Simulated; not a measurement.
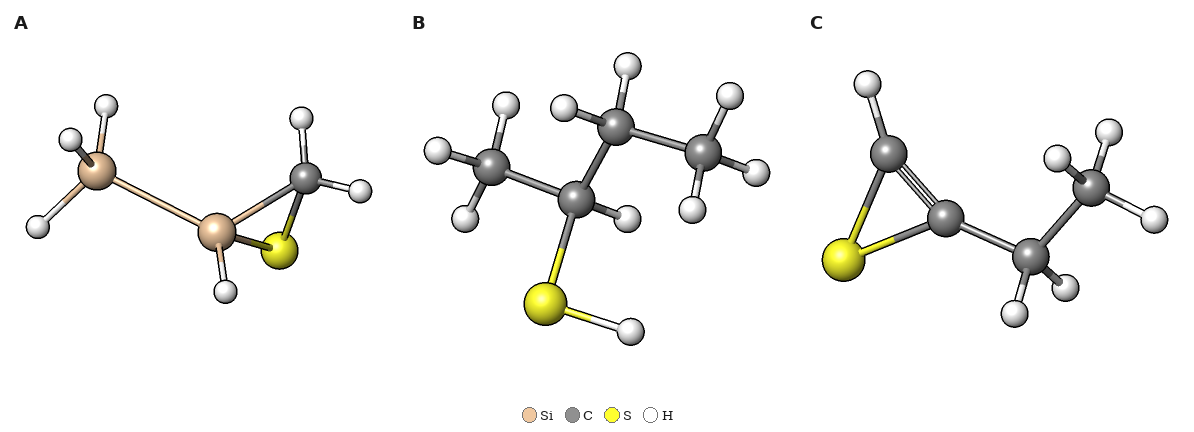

The picture comes from a calculation with the program.

Question: Match each picture to its SMILES.
(1) CC[C@H](C)S
(2) CCC1=CS1
(3) [SiH3][Si@@H]1CS1

Answer: A is (3), B is (1), C is (2).

Time and hardware: 3 timed runs behind this took 9 to 25 s of wall time each, on 2 to 4 threads of various Arm Neoverse and Intel Xeon processors. Shared hosts; development build.
